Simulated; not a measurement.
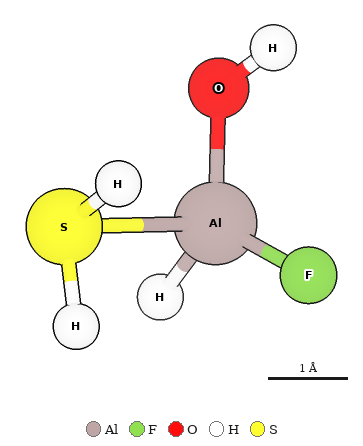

The structure as given in the input (ball-and-stick view, seen at a tilt). Sticks mark near contacts.

# Nudged elastic band, with input and output: AlH4SOF

AlH4SOF, computed with RKS PBE-D4/6-31G*.

One setting was made poor on purpose. It belongs to a series of runs on one base structure; here: band between the two ends.

### Input file
```yaml
crystal:
  periodic: [false, false, false]
  atoms:
    - { symbol: Al, position_ang: [-0.043119, -0.086321, 0.047041] }
    - { symbol: F, position_ang: [0.109146, -0.900378, 1.515419] }
    - { symbol: O, position_ang: [1.337367, -0.061303, -1.005497] }
    - { symbol: H, position_ang: [2.149043, -0.500879, -0.69678] }
    - { symbol: H, position_ang: [-1.494075, 0.099155, -0.584518] }
    - { symbol: S, position_ang: [0.194125, 2.304619, 1.017316] }
    - { symbol: H, position_ang: [1.282652, 2.076371, 1.798301] }
    - { symbol: H, position_ang: [-0.66454, 2.208939, 2.067418] }
basis:
  gaussian: { orbitals: "6-31G*" }
hamiltonian:
  xc: pbe
  dispersion: d4
neb:
  order_check: false
  images: 5
  f_tol: 0.05
  max_iterations: 60
  initial_path: linear
  final_atoms:
    - { symbol: Al, position_ang: [-0.08200193, -0.07228412, 0.1556291] }
    - { symbol: F, position_ang: [-0.33832338, -0.88858039, 1.60569919] }
    - { symbol: O, position_ang: [1.57890183, 0.18529248, -0.33127371] }
    - { symbol: H, position_ang: [1.94810318, -0.41428019, -1.00405259] }
    - { symbol: H, position_ang: [-1.27631563, -0.11540579, -0.9060521] }
    - { symbol: S, position_ang: [-0.01338081, 2.29906333, 1.06452413] }
    - { symbol: H, position_ang: [1.32806624, 2.10875544, 1.20113149] }
    - { symbol: H, position_ang: [-0.2744505, 2.03764226, 2.37309449] }
```

Command:
```bash
dft run input.yaml --threads 1 --pin off --max-ram 2048MiB --backend cpu --events-out ev --progress --plain --runs-dir out
```

### The program's output
```
Engine: dft, aarch64-unknown-linux-gnu
Functional definition: PBE
  parameter kappa = 0.804
  parameter beta = 0.06672455060314922
  exchange = pbe_x(kappa = kappa, mu = beta*pi^2/3)
  correlation = pbe_c(beta = beta)
865 factors; their error is unknown
mean field evaluation 1: about -22242.0906 eV, gradient 6.9e1 eV
mean field evaluation 2: about -22077.8200 eV, gradient 2.1e2 eV
mean field evaluation 4: about -22249.5539 eV, gradient 2.0e1 eV
mean field evaluation 8: about -22250.2134 eV, gradient 8.7e-2 eV
mean field evaluation 16: about -22250.1767 eV, gradient 1.5e-5 eV
mean field -22250.17667238 eV, -817.6789109985 hartree, gradient 1.5e-5 eV, S^2 0.000000; 0 other end points of the search recorded, 0 dependent functions left out
the calculation of the forces begins
reference -22250.17672065 eV, -817.6789127726 hartree; 25, 25 occupied and 51, 51 virtual orbitals, 865 factors
865 factors; their error is unknown
mean field evaluation 32: about -22250.1812 eV, gradient 5.4e-5 eV
mean field -22250.18121412 eV, -817.6790779045 hartree, gradient 5.4e-5 eV, S^2 0.000000; 0 other end points of the search recorded, 0 dependent functions left out
[... from here on the field's lines of each further geometry are left out, up to the last ...]
NEB iter   1: max|band force component| = 1.094e1 eV/Å  barrier→ = 1.0779 eV  barrier← = 1.0866 eV  Δτ_max = 0.1076 Å  (180 SCF iters)
NEB iter   2: max|band force component| = 6.845e-1 eV/Å  barrier→ = 0.0790 eV  barrier← = 0.0877 eV  Δτ_max = 0.2000 Å  (136 SCF iters)
NEB iter   3: max|band force component| = 7.784e-1 eV/Å  barrier→ = 0.1761 eV  barrier← = 0.1848 eV  Δτ_max = 0.1024 Å  (148 SCF iters)
NEB iter   4: max|band force component| = 3.725e-1 eV/Å  barrier→ = 0.0568 eV  barrier← = 0.0655 eV  CI = image 3  Δτ_max = 0.0668 Å  (134 SCF iters)
NEB iter   5: max|band force component| = 3.120e-1 eV/Å  barrier→ = 0.0469 eV  barrier← = 0.0556 eV  CI = image 3  Δτ_max = 0.0164 Å  (130 SCF iters)
NEB iter   6: max|band force component| = 2.644e-1 eV/Å  barrier→ = 0.0439 eV  barrier← = 0.0526 eV  CI = image 3  Δτ_max = 0.0587 Å  (139 SCF iters)
NEB iter   7: max|band force component| = 1.962e-1 eV/Å  barrier→ = 0.0353 eV  barrier← = 0.0440 eV  CI = image 3  Δτ_max = 0.0377 Å  (136 SCF iters)
NEB iter   8: max|band force component| = 1.409e-1 eV/Å  barrier→ = 0.0271 eV  barrier← = 0.0358 eV  CI = image 3  Δτ_max = 0.0471 Å  (136 SCF iters)
NEB iter   9: max|band force component| = 5.998e-2 eV/Å  barrier→ = 0.0197 eV  barrier← = 0.0284 eV  CI = image 3  Δτ_max = 0.0399 Å  (135 SCF iters)
NEB iter  10: max|band force component| = 5.578e-2 eV/Å  barrier→ = 0.0186 eV  barrier← = 0.0273 eV  CI = image 3  Δτ_max = 0.0991 Å  (137 SCF iters)
NEB iter  11: max|band force component| = 2.526e-1 eV/Å  barrier→ = 0.0287 eV  barrier← = 0.0375 eV  CI = image 3  Δτ_max = 0.0511 Å  (136 SCF iters)
NEB iter  12: max|band force component| = 5.068e-1 eV/Å  barrier→ = 0.0294 eV  barrier← = 0.0381 eV  CI = image 2  Δτ_max = 0.0251 Å  (135 SCF iters)
NEB iter  13: max|band force component| = 4.620e-1 eV/Å  barrier→ = 0.0203 eV  barrier← = 0.0290 eV  CI = image 2  Δτ_max = 0.0506 Å  (133 SCF iters)
NEB iter  14: max|band force component| = 2.580e-1 eV/Å  barrier→ = 0.0205 eV  barrier← = 0.0292 eV  CI = image 3  Δτ_max = 0.0545 Å  (137 SCF iters)
the calculation of the forces begins
reference -22250.18107111 eV, -817.6790726488 hartree; 25, 25 occupied and 51, 51 virtual orbitals, 865 factors
865 factors; their error is unknown
mean field -22250.15631741 eV, -817.6781629672 hartree, gradient 2.4e-5 eV, S^2 0.000000; 1 other end points of the search recorded, 0 dependent functions left out
the calculation of the forces begins
reference -22250.15636517 eV, -817.6781647222 hartree; 25, 25 occupied and 51, 51 virtual orbitals, 865 factors
NEB iter  15: max|band force component| = 4.122e-2 eV/Å  barrier→ = 0.0178 eV  barrier← = 0.0265 eV  CI = image 3  Δτ_max = 0.0000 Å  (267 SCF iters)
```

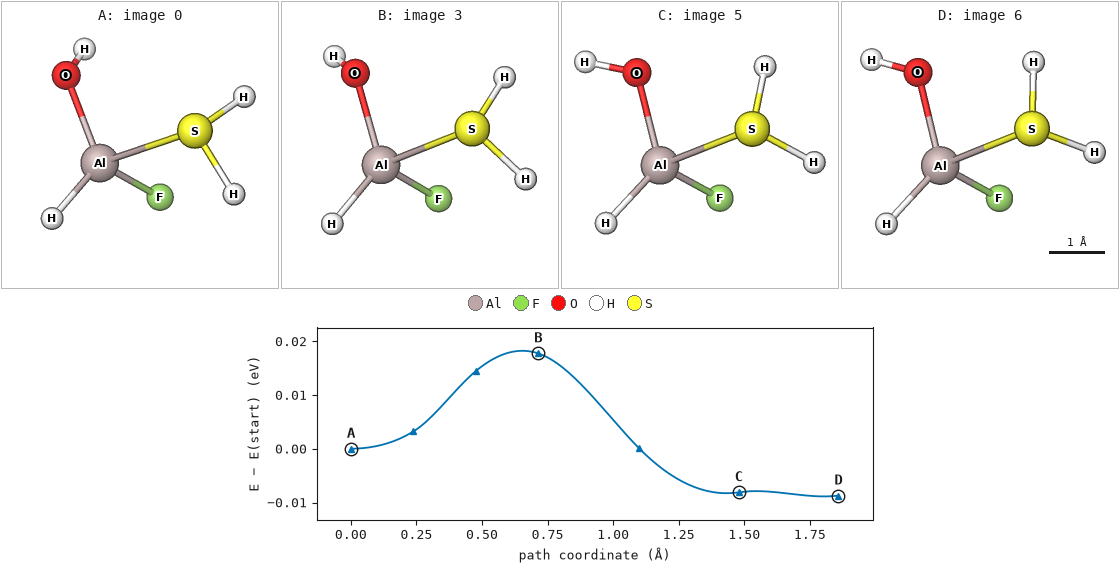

Images of the last band (counted from 0; ball-and-stick, seen at a tilt) above the energy along the path; the line is a cubic interpolation that uses the forces. The highest image is number 3, 0.018 eV above the start and 0.026 eV above the end (the climbing image); the end lies 0.009 eV below the start. The path is 1.86 Å long. The band converged in 15 iterations.

```
Total energy: -22250.30253948 eV, -817.6835365293 hartree
Atom 0 at    -0.018616    -0.074734     0.093953 Å, force    -0.025835     0.003359    -0.018460 eV/Å
Atom 1 at    -0.119884    -0.918350     1.550088 Å, force     0.016760     0.006143    -0.008066 eV/Å
Atom 2 at     1.561408     0.154766    -0.603137 Å, force     0.001565    -0.010989     0.039796 eV/Å
Atom 3 at     2.119675    -0.627093    -0.753105 Å, force     0.019149    -0.005383    -0.017221 eV/Å
Atom 4 at    -1.351202    -0.035174    -0.784572 Å, force    -0.009774    -0.001301     0.003368 eV/Å
Atom 5 at     0.070537     2.321134     0.960980 Å, force     0.013804     0.007650     0.013911 eV/Å
Atom 6 at     1.260001     2.126747     1.589000 Å, force    -0.012267     0.000531    -0.015483 eV/Å
Atom 7 at    -0.651321     2.192907     2.105493 Å, force    -0.003403    -0.000011     0.002154 eV/Å
Dipole moment:     0.183793     0.412631     0.356314 e Å
this run last wrote the band of iteration 15 to [file]
```

### The last band as extended XYZ (Å, eV, eV/Å)
```
8
Properties=species:S:1:pos:R:3:forces:R:3 image=0 energy=-22250.32026
Al   -0.0431   -0.0863    0.0470    0.0066  -0.0035  -0.0080
F     0.1091   -0.9004    1.5154    0.0001   0.0001   0.0023
O     1.3374   -0.0613   -1.0055   -0.0069   0.0036   0.0003
H     2.1490   -0.5009   -0.6968   -0.0006  -0.0021   0.0030
H    -1.4941    0.0992   -0.5845    0.0002  -0.0003   0.0010
S     0.1941    2.3046    1.0173   -0.0046   0.0016   0.0069
H     1.2827    2.0764    1.7983    0.0012   0.0001   0.0014
H    -0.6645    2.2089    2.0674    0.0041   0.0006  -0.0068
8
Properties=species:S:1:pos:R:3:forces:R:3 image=1 energy=-22250.31704
Al   -0.0498   -0.0883    0.0478   -0.0216  -0.0131  -0.0031
F     0.0325   -0.9311    1.5057    0.0071   0.0167  -0.0047
O     1.3963    0.0007   -0.9094    0.0050  -0.0115  -0.0226
H     2.1588   -0.5322   -0.6241    0.0139   0.0098   0.0113
H    -1.4682    0.0637   -0.6618   -0.0049   0.0071   0.0073
S     0.1313    2.3105    1.0006    0.0129  -0.0194   0.0124
H     1.2959    2.1251    1.6761   -0.0145   0.0023   0.0044
H    -0.6263    2.1918    2.1237    0.0021   0.0082  -0.0051
8
Properties=species:S:1:pos:R:3:forces:R:3 image=2 energy=-22250.30580
Al   -0.0374   -0.0780    0.0690    0.0108   0.0015  -0.0287
F    -0.0309   -0.9361    1.5199    0.0098   0.0042   0.0001
O     1.4804    0.1069   -0.7623   -0.0174  -0.0287  -0.0049
H     2.1389   -0.6033   -0.6720    0.0221   0.0115   0.0119
H    -1.4215    0.0080   -0.7178   -0.0156   0.0134   0.0096
S     0.1014    2.3187    0.9797   -0.0117  -0.0098  -0.0043
H     1.2780    2.1206    1.6277    0.0040  -0.0027   0.0112
H    -0.6382    2.2034    2.1145   -0.0019   0.0106   0.0051
8
Properties=species:S:1:pos:R:3:forces:R:3 image=3 energy=-22250.30249
Al   -0.0186   -0.0747    0.0940   -0.0258   0.0034  -0.0185
F    -0.1199   -0.9183    1.5501    0.0168   0.0061  -0.0081
O     1.5614    0.1548   -0.6031    0.0016  -0.0110   0.0398
H     2.1197   -0.6271   -0.7531    0.0191  -0.0054  -0.0172
H    -1.3512   -0.0352   -0.7846   -0.0098  -0.0013   0.0034
S     0.0705    2.3211    0.9610    0.0138   0.0076   0.0139
H     1.2600    2.1267    1.5890   -0.0123   0.0005  -0.0155
H    -0.6513    2.1929    2.1055   -0.0034   0.0000   0.0022
8
Properties=species:S:1:pos:R:3:forces:R:3 image=4 energy=-22250.32006
Al   -0.0083   -0.0842    0.1314   -0.0405  -0.0109   0.0326
F    -0.2647   -0.8730    1.5988   -0.0040   0.0162  -0.0218
O     1.6476    0.1464   -0.3673    0.0351  -0.0111   0.0218
H     2.0733   -0.5574   -0.8876   -0.0079   0.0199  -0.0195
H    -1.2343   -0.1096   -0.8943    0.0108  -0.0160  -0.0083
S     0.0303    2.3144    0.9454    0.0019   0.0069   0.0239
H     1.2550    2.1235    1.5047   -0.0075  -0.0062  -0.0218
H    -0.6283    2.1801    2.1276    0.0121   0.0014  -0.0070
8
Properties=species:S:1:pos:R:3:forces:R:3 image=5 energy=-22250.32836
Al   -0.0066   -0.1218    0.1666    0.0160   0.0423  -0.0233
F    -0.4075   -0.8236    1.6411    0.0080  -0.0139   0.0105
O     1.6934    0.0752   -0.1912   -0.0252  -0.0245  -0.0115
H     2.0221   -0.3958   -0.9778    0.0138   0.0059   0.0198
H    -1.0949   -0.2135   -1.0002   -0.0120  -0.0051   0.0031
S     0.0031    2.3040    0.9360   -0.0019  -0.0101   0.0018
H     1.2528    2.0991    1.4289    0.0084   0.0034   0.0004
H    -0.5919    2.2166    2.1554   -0.0071   0.0020  -0.0008
8
Properties=species:S:1:pos:R:3:forces:R:3 image=6 energy=-22250.32898
Al   -0.0352   -0.0916    0.1407   -0.0006   0.0022   0.0006
F    -0.4548   -0.8430    1.5879   -0.0010   0.0045  -0.0069
O     1.6701    0.1567   -0.1632    0.0073  -0.0158  -0.0142
H     2.1160   -0.4700   -0.7606   -0.0060   0.0115   0.0091
H    -1.0990   -0.1926   -1.0482    0.0053  -0.0015   0.0103
S    -0.0781    2.3192    0.9409    0.0211  -0.0021   0.0192
H     1.2391    2.1460    1.2396   -0.0159  -0.0001  -0.0121
H    -0.4876    2.1156    2.2215   -0.0103   0.0012  -0.0059
```

### Results in brief

- outcome: converged
- barrier, forward: 0.018 eV
- barrier, backward: 0.026 eV
- hardware: 1 thread of Arm Neoverse V2, 24 GiB of memory available, shared host
- wall time: 2.7 min
- peak memory: 0.14 GiB

### Remarks

A deliberately poor setting: straight start. The order of the saddle point was not checked.
